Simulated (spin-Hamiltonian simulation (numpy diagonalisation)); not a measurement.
# EPR spectrum of Cd⁺

A spin Hamiltonian for Cd⁺ (an ion with a single 5s electron), solved numerically at 9.4 GHz and averaged over a powder, gives this EPR spectrum. It is a simulation with set parameters, not a fit to a sample.

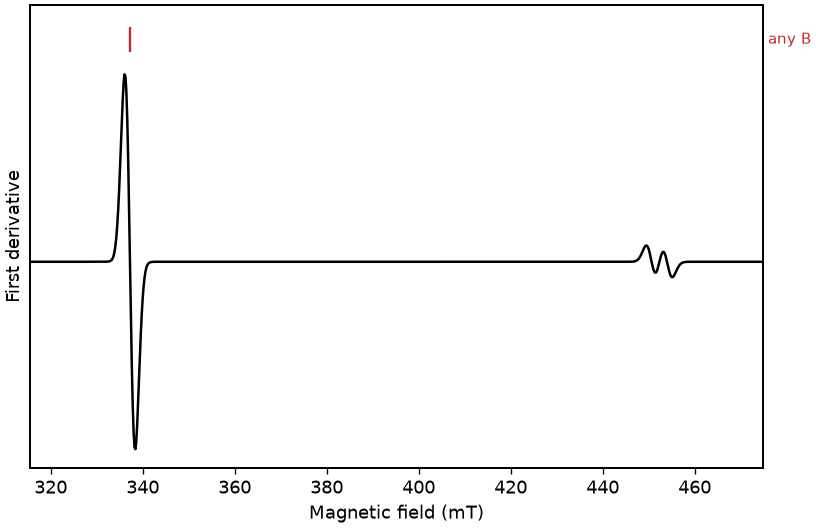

Parameters: spin S = 1/2; g = 1.9916; A(¹¹³Cd) = −9963 MHz; one neighbouring Li atom with an isotropic coupling of 3.91 MHz and a dipolar one of 0.330 MHz to ⁷Li; line width 2.2 mT from peak to peak.

The mark above the curve shows the computed position, which hardly depends on the direction of the field, hyperfine splitting left out. A quarter of cadmium atoms have a nuclear spin (¹¹¹Cd and ¹¹³Cd, both 1/2). The hyperfine coupling to ¹¹³Cd, 9.96 GHz, is larger than the microwave quantum of 9.4 GHz, so its lines don't lie evenly about the field of 337.2 mT that g alone would give. Within the plot the strongest is computed at 454.0 mT. ¹¹¹Cd, whose coupling is 4 % smaller, absorbs at 450.6 mT. The ⁷Li neighbour couples by only 0.14 mT a step, under the line width of 2.2 mT, so it broadens the lines without splitting them.
